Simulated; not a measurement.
## Ge(100) slab, H on both faces (90 atoms): from LDA to hybrid functionals

Wanted: a ladder of functionals for Ge(100) slab, H on both faces (90 atoms) at one geometry.

Calculated with an electronic-structure code; Kohn-Sham DFT, PBE, PAW (set soft_2), plane waves.

## Step 1: Starting point

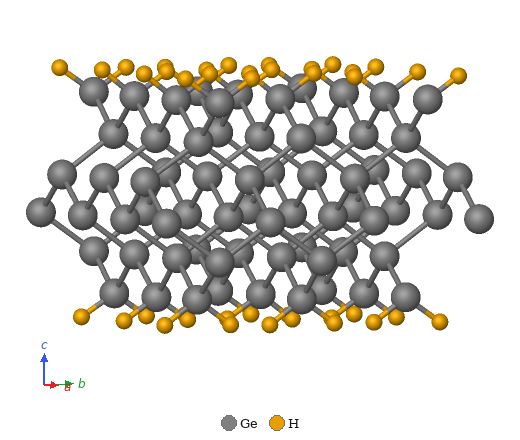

The cell as given, from the side, with the c axis up (germanium grey, hydrogen orange). Bonds to atoms that aren't drawn are left out. Some periodic images of atoms are drawn too.

The cell holds 90 atoms: 54 Ge and 36 H. Cell: a = 12.002 Å, b = 12.002 Å, c = 20.839 Å, α = 90.0°, β = 90.0°, γ = 90.0°. It derives from Ge (diamond-structure). Diamond-structure Ge (a = 5.658 Å), (100) slab of 6 atomic planes, 3 x 3 surface cells, H on the broken bonds of both faces, 12 Å of vacuum; displaced by a Gaussian of 0.02 Å. Regions: slab, 54 atoms (54 Ge); hydrogen, 36 atoms (36 H). Vacuum lies along c.

Before any run, some limits are plain. The Brillouin zone is sampled at Γ only, in a cell whose shortest periodic width is 12 Å.

## Step 2: Plane-wave single point

The first run fixes the reference, at a cutoff of 420 eV.

Input file input.yaml:

```yaml
crystal:
  lattice:
    - [12.00243, 0.0, 0.0]
    - [0.0, 12.00243, 0.0]
    - [0.0, 0.0, 20.83919]
  atoms:
    - { symbol: Ge, position: [0.16692, 0.16853, 0.32897] }
    - { symbol: Ge, position: [0.0018, 0.16986, 0.39782] }
    - { symbol: Ge, position: [0.00106, 0.33303, 0.46526] }
    - { symbol: Ge, position: [0.17074, 0.0, 0.53378] }
    - { symbol: Ge, position: [0.16501, 0.16653, 0.60166] }
    - { symbol: Ge, position: [0.00286, 0.16898, 0.67085] }
    - { symbol: Ge, position: [0.1714, 0.4996, 0.33075] }
    - { symbol: Ge, position: [0.99919, 0.49816, 0.39819] }
    - { symbol: Ge, position: [0.00132, 0.66469, 0.46559] }
    - { symbol: Ge, position: [0.16664, 0.33474, 0.53477] }
    - { symbol: Ge, position: [0.16759, 0.5008, 0.60167] }
    - { symbol: Ge, position: [0.00386, 0.50194, 0.66917] }
    - { symbol: Ge, position: [0.16852, 0.83264, 0.3295] }
    - { symbol: Ge, position: [0.00479, 0.83451, 0.39939] }
    - { symbol: Ge, position: [0.00215, 0.99991, 0.46578] }
    - { symbol: Ge, position: [0.16708, 0.66778, 0.53249] }
    - { symbol: Ge, position: [0.16954, 0.83328, 0.60114] }
    - { symbol: Ge, position: [0.00158, 0.83577, 0.67169] }
    - { symbol: Ge, position: [0.50154, 0.16848, 0.32892] }
    - { symbol: Ge, position: [0.33272, 0.16608, 0.39879] }
    - { symbol: Ge, position: [0.33418, 0.33399, 0.46601] }
    - { symbol: Ge, position: [0.50042, 0.00218, 0.53423] }
    - { symbol: Ge, position: [0.50066, 0.16642, 0.60117] }
    - { symbol: Ge, position: [0.33619, 0.16472, 0.66992] }
    - { symbol: Ge, position: [0.50133, 0.50261, 0.33127] }
    - { symbol: Ge, position: [0.33643, 0.49944, 0.3983] }
    - { symbol: Ge, position: [0.33681, 0.66895, 0.4651] }
    - { symbol: Ge, position: [0.49835, 0.33304, 0.53438] }
    - { symbol: Ge, position: [0.50392, 0.49799, 0.60094] }
    - { symbol: Ge, position: [0.33417, 0.49706, 0.66988] }
    - { symbol: Ge, position: [0.50115, 0.83368, 0.32988] }
    - { symbol: Ge, position: [0.33543, 0.83274, 0.39784] }
    - { symbol: Ge, position: [0.33452, 0.00015, 0.46703] }
    - { symbol: Ge, position: [0.50287, 0.66621, 0.53361] }
    - { symbol: Ge, position: [0.50274, 0.83183, 0.60135] }
    - { symbol: Ge, position: [0.33506, 0.83592, 0.67002] }
    - { symbol: Ge, position: [0.83336, 0.165, 0.33105] }
    - { symbol: Ge, position: [0.6698, 0.16708, 0.39894] }
    - { symbol: Ge, position: [0.66671, 0.33311, 0.46766] }
    - { symbol: Ge, position: [0.83464, 0.99903, 0.53403] }
    - { symbol: Ge, position: [0.83857, 0.16787, 0.60092] }
    - { symbol: Ge, position: [0.66713, 0.16593, 0.66937] }
    - { symbol: Ge, position: [0.83601, 0.49941, 0.329] }
    - { symbol: Ge, position: [0.66583, 0.50366, 0.398] }
    - { symbol: Ge, position: [0.6687, 0.66638, 0.46669] }
    - { symbol: Ge, position: [0.83643, 0.3327, 0.53486] }
    - { symbol: Ge, position: [0.83481, 0.49785, 0.60437] }
    - { symbol: Ge, position: [0.66984, 0.49737, 0.6689] }
    - { symbol: Ge, position: [0.83799, 0.83114, 0.33018] }
    - { symbol: Ge, position: [0.66962, 0.83129, 0.39701] }
    - { symbol: Ge, position: [0.67036, 0.00058, 0.4666] }
    - { symbol: Ge, position: [0.83486, 0.66971, 0.53443] }
    - { symbol: Ge, position: [0.83414, 0.83365, 0.60254] }
    - { symbol: Ge, position: [0.67105, 0.83095, 0.67039] }
    - { symbol: H, position: [0.16582, 0.06375, 0.28957] }
    - { symbol: H, position: [0.16773, 0.27105, 0.28963] }
    - { symbol: H, position: [0.00036, 0.06065, 0.71288] }
    - { symbol: H, position: [0.99972, 0.27346, 0.71175] }
    - { symbol: H, position: [0.17066, 0.60436, 0.29009] }
    - { symbol: H, position: [0.16881, 0.39541, 0.29062] }
    - { symbol: H, position: [0.00352, 0.39742, 0.71105] }
    - { symbol: H, position: [0.00049, 0.60197, 0.71243] }
    - { symbol: H, position: [0.16711, 0.93632, 0.28774] }
    - { symbol: H, position: [0.16828, 0.72671, 0.2876] }
    - { symbol: H, position: [0.00501, 0.72935, 0.71157] }
    - { symbol: H, position: [0.00038, 0.93513, 0.71125] }
    - { symbol: H, position: [0.50207, 0.06497, 0.28916] }
    - { symbol: H, position: [0.50395, 0.26788, 0.28993] }
    - { symbol: H, position: [0.33645, 0.06157, 0.71554] }
    - { symbol: H, position: [0.33402, 0.26877, 0.71096] }
    - { symbol: H, position: [0.50036, 0.39621, 0.29014] }
    - { symbol: H, position: [0.50131, 0.60386, 0.28792] }
    - { symbol: H, position: [0.33579, 0.39637, 0.71261] }
    - { symbol: H, position: [0.33937, 0.60307, 0.71163] }
    - { symbol: H, position: [0.50316, 0.72861, 0.28918] }
    - { symbol: H, position: [0.50252, 0.93622, 0.28893] }
    - { symbol: H, position: [0.33699, 0.73282, 0.71146] }
    - { symbol: H, position: [0.33516, 0.93791, 0.71362] }
    - { symbol: H, position: [0.83423, 0.06163, 0.28798] }
    - { symbol: H, position: [0.83522, 0.27177, 0.2874] }
    - { symbol: H, position: [0.67152, 0.06107, 0.71503] }
    - { symbol: H, position: [0.67183, 0.27092, 0.71307] }
    - { symbol: H, position: [0.83626, 0.60365, 0.28763] }
    - { symbol: H, position: [0.83413, 0.39785, 0.28624] }
    - { symbol: H, position: [0.67179, 0.39813, 0.71314] }
    - { symbol: H, position: [0.6681, 0.60498, 0.71162] }
    - { symbol: H, position: [0.836, 0.9414, 0.28698] }
    - { symbol: H, position: [0.83549, 0.73057, 0.28813] }
    - { symbol: H, position: [0.66789, 0.93782, 0.71163] }
    - { symbol: H, position: [0.66852, 0.7301, 0.71235] }
kpoints:
  mp_grid: { grid: [1, 1, 1] }
hamiltonian:
  xc: pbe
scf:
  occupations: { method: fixed }
output:
  forces: true
  populations: true
  dos:
    method: { smearing: { sigma: 0.08 } }
    de: 0.1
    projected:
      site_lists:
        Ge: [Ge]
        H: [H]
        slab: [0, 1, 2, 3, 4, 5, 6, 7, 8, 9, 10, 11, 12, 13, 14, 15, 16, 17, 18, 19, 20, 21, 22, 23, 24, 25, 26, 27, 28, 29, 30, 31, 32, 33, 34, 35, 36, 37, 38, 39, 40, 41, 42, 43, 44, 45, 46, 47, 48, 49, 50, 51, 52, 53]
        hydrogen: [54, 55, 56, 57, 58, 59, 60, 61, 62, 63, 64, 65, 66, 67, 68, 69, 70, 71, 72, 73, 74, 75, 76, 77, 78, 79, 80, 81, 82, 83, 84, 85, 86, 87, 88, 89]
  eigenvalues: true
  write_density: true
  write_potential: true
  volumetric_format: npy
```

On the command line:

```console
dft run input.yaml --threads 4 --pin off --max-ram 15872MiB --backend cpu --events-out ev --progress --plain --runs-dir out
```

Numbers of over 12 decimals in the logs are rounded to 6 here.

What it wrote:

```text
Engine: dft, aarch64-unknown-linux-gnu
Pseudopotentials: kind: paw
Pseudopotential: Ge, paw, valence charge 14, recommended cutoff 420 eV (normal), Ge.paw
Pseudopotential: H, paw, valence charge 1, recommended cutoff 420 eV (normal), H.paw
Functional definition: PBE
  parameter kappa = 0.804
  parameter beta = 0.066725
  exchange = pbe_x(kappa = kappa, mu = beta*pi^2/3)
  correlation = pbe_c(beta = beta)
Crystal: 90 atoms, lattice volume = 3002.059 Å³
Basis set: ecut = 420 eV, 58645 PW (Γ), exchange–correlation on 162×162×288 points (8 copies of the dense FFT grid, shifted against one another)
Bands: 486, of which v1, the nominal top of the filled ones, is band 396 counted from 1 (395 counted from 0)
Symmetry: 1 space group operations
Space group: P1 (ITA 1), of the structure as read, at distance tolerance 1.4e-4 Å
k-points: 1
Non-local potential: Ge, projectors of the file, l = 0: 2, l = 1: 2, l = 2: 3, l = 3: 1
Non-local potential: H, projectors of the file, l = 0: 2, l = 1: 1
PAW form: soft (Blöchl's): semilocal exchange-correlation on the pseudo side does not see the compensation charge
PAW one-centre angular grid: Ge, 590 points (default); XC on 64 Gauss nodes
PAW one-centre angular grid: H, 110 points (default); XC on 64 Gauss nodes
Initial density: superposition of atomic densities (neutral atoms: chi_scale 0, normalization atom), corrected by the library's trained network
Initial wavefunctions: pseudopotential atomic-orbital guess
Functional: x = pbe(κ = 0.804, μ = 0.219515), c = pbe(β = 0.066725)
SCF iter   1: F=—  HF=-232481.318689 eV  |F-HF|=—  |Δ(HF+E_count)|=         —  Δρ=2.26e-3  dr2=1.83e-1  ethr=1.77e-3  ⟨swp⟩=5.0  Hψ=1498  notcnv=0  defer=81
preconditioner: auto → Resta (q_TF=auto, 2.185 Å⁻¹)  ε∞=1.8  [insulator: Δε(μ)=1.243 eV  Ē_g=21.876 eV  n_scr=542 (ndim 8)  ℏωp=19.1 eV  f_vac=0.509  ε∞_Penn≈1.8  vacuum switching on, ρ_ref=3.5e-2 e/Å³]
SCF iter   2: F=—  HF=-232481.295590 eV  |F-HF|=—  |Δ(HF+E_count)|=   2.31e-2  Δρ=1.25e-3  dr2=5.01e-2  ethr=2.30e-5  ⟨swp⟩=3.0  Hψ=957  notcnv=0  defer=88
SCF iter   3: F=—  HF=-232481.303715 eV  |F-HF|=—  |Δ(HF+E_count)|=   8.13e-3  Δρ=5.32e-4  dr2=4.09e-2  ethr=6.33e-6  ⟨swp⟩=4.0  Hψ=806  notcnv=0  defer=88
SCF iter   4: F=—  HF=-232481.300755 eV  |F-HF|=—  |Δ(HF+E_count)|=   2.96e-3  Δρ=2.14e-4  dr2=1.07e-2  ethr=5.16e-6  ⟨swp⟩=3.0  Hψ=489  notcnv=0  defer=88
SCF iter   5: F=—  HF=-232481.299256 eV  |F-HF|=—  |Δ(HF+E_count)|=   1.50e-3  Δρ=9.17e-5  dr2=9.82e-4  ethr=1.35e-6  ⟨swp⟩=2.0  Hψ=489  notcnv=0  defer=88
SCF iter   6: F=—  HF=-232481.299177 eV  |F-HF|=—  |Δ(HF+E_count)|=   7.96e-5  Δρ=4.44e-5  dr2=7.02e-5  ethr=1.24e-7  ⟨swp⟩=2.0  Hψ=566  notcnv=0  defer=81
SCF iter   7: F=—  HF=-232481.300322 eV  |F-HF|=—  |Δ(HF+E_count)|=   1.15e-3  Δρ=1.89e-5  dr2=1.16e-5  ethr=8.87e-9  ⟨swp⟩=2.0  Hψ=517  notcnv=0  defer=81
SCF iter   8: F=—  HF=-232481.300330 eV  |F-HF|=—  |Δ(HF+E_count)|=   8.17e-6  Δρ=7.47e-6  dr2=5.52e-6  ethr=1.46e-9  ⟨swp⟩=2.0  Hψ=531  notcnv=0  defer=81
SCF iter   9: F=—  HF=-232481.300331 eV  |F-HF|=—  |Δ(HF+E_count)|=   6.79e-7  Δρ=2.19e-6  dr2=1.68e-7  ethr=6.97e-10  ⟨swp⟩=2.0  Hψ=499  notcnv=0  defer=81
SCF iter  10: F=-232481.300331 eV  HF=-232481.300331 eV  |F-HF|=1.42e-8  |Δ(HF+E_count)|=   1.33e-7  Δρ=1.01e-6  dr2=3.83e-8  ethr=1.26e-11  ⟨swp⟩=18.0  Hψ=3719  notcnv=0
SCF 1 converged in 10 iterations: F = -232481.300331 eV  dr2 = 3.83e-8
  greatest PAW one-centre occupation: 0.998 electrons in one spin orbital (limit 2), on the Ge atom at site 18 (counted from 0), in its partial waves of l = 2
WARN: The output density's exchange-correlation potential varies sharply where the density is thin. Do not read a vacuum level from v_tot or v_xc, or from such a field of the output density. On a cell that repeats whose density bears no net charge and no dipole along the vacuum's axis use v_es (v_loc + v_h of the components); [...]
SCF converged after 10 iterations
Free energy (F): -232481.300331 eV
Harris-Foulkes:  -232481.300331 eV  (|F-HF|=1.42e-8)
Internal energy: -232481.300331 eV  (E = F + TS)
E sigma→0 (E₀):  -232481.300331 eV
Fermi energy:    0.845925 eV
--- Per-component energies (eV) ---
  E_band       = -13583.842633
  E_kinetic    = 6530.213964
  E_local      = -586929.793844  (includes V_loc(G=0)·N_el)
  E_nonlocal   = 22705.955953
  E_hartree    = 282511.384917
  E_xc         = -4400.887944
  E_vxc        = -3902.665614  (∫ρ·V_xc dr)
  E_paw        = -109140.118632  (= ΣΔE_a)
  E_vpaw       = -17010.293201  (= ΣTr[D̂ρ^β])
  E_aug_tail   = -0.027669  (compensation charges beyond the density's cutoff)
  E_ewald      = 156241.972924
  E_smearing   = -0.000000  (= −TS)
  E_closure    = 0.000000  (closes the sum)
  Σ components = -232481.300331   (vs F -232481.300331, Δ=0.00e0)
--- Forces (eV/Å), atoms counted from 1 ---
  atom   1  Ge     0.06087466    -0.43945048     1.31491434
  atom   2  Ge    -0.09914637    -0.53792127    -0.19718380
  atom   3  Ge    -0.00308605     0.14345635     0.32959953
  atom   4  Ge    -0.51785475     0.00452575     0.08780621
  atom   5  Ge     0.61691443    -0.00317934     0.24754110
  atom   6  Ge    -0.26696897    -0.75763940    -0.19394577
  atom   7  Ge    -0.41566675     0.12241095     0.88178589
  atom   8  Ge     0.48547607     0.13226690    -0.34277600
  atom   9  Ge    -0.19166720     0.21127186    -0.00005726
  atom  10  Ge     0.06979702    -0.13005184    -0.21399013
  atom  11  Ge     0.23899055     0.20867808     0.01565865
  atom  12  Ge    -0.25069524    -0.39534155    -0.38908303
  atom  13  Ge     0.07035669    -0.23739529     0.47203700
  atom  14  Ge    -0.20750391    -0.32124387    -0.37569721
[...]
atom  89  H      0.02570440    -0.34798662     0.02916759
  atom  90  H      0.02181039    -0.34303428     0.48409363
  max |Σ_I F_I| component: 4.51e-6 eV/Å
--- Band table (eV) ---
  k-point 0: bands = ["-23.4184", "-23.4135", "-23.4111", "-23.4088", [... 470 levels ...], "6.2472", "6.2685", "6.2891", "6.3093", "6.3177", "6.3230", "6.3495", "6.3570", "6.5535", "6.6657", "6.6849", "6.7913"]
--- Löwdin populations: 90 sites ---
  site symbol       q [e]
     0     Ge     13.8135
     1     Ge     14.0052
     2     Ge     13.9757
[...]
89      H      1.0362
  spilling = 0.002580 (of n_electrons = 792.000000)
```

It took 81 s on 4 threads of Arm Neoverse V1, shared host; peak memory 3.8 GiB; 4.4 min of CPU time.

The program notes that the exchange-correlation potential is rough where the density is thin.

The run gave:

| Property | Result |
| --- | --- |
| free energy | -232481.3003 eV |
| free energy per atom | -2583.1256 eV/atom |
| SCF cycles | 10 |
| r.m.s. force component | 0.4008 eV/Å |
| longest force | 2.261 eV/Å |
| Fermi energy | 0.8459 eV |
| gap (highest filled to lowest empty level) | 1.222 eV |
| potential in mid-vacuum, over the Fermi level | 4.455 eV |
| potential 4.5 Å over the upper face | 4.463 eV |
| potential 4.5 Å under the lower face | 4.449 eV |
| spilling of the projection | 0.00258 |

The r.m.s. force component of 0.40 eV/Å sets the scale for the differences below.

(Part 1 of 3 ends here.)

[Logs are printed without paths, hosts, clocks, repeated set-up lines and the standing remarks that a program may print on its own settings, such as how far it seeks lower states.]

[Hosts, paths, dates, database ids (printed as entryN), source tags and the programs' standing remarks are cut or masked in the printed files.]
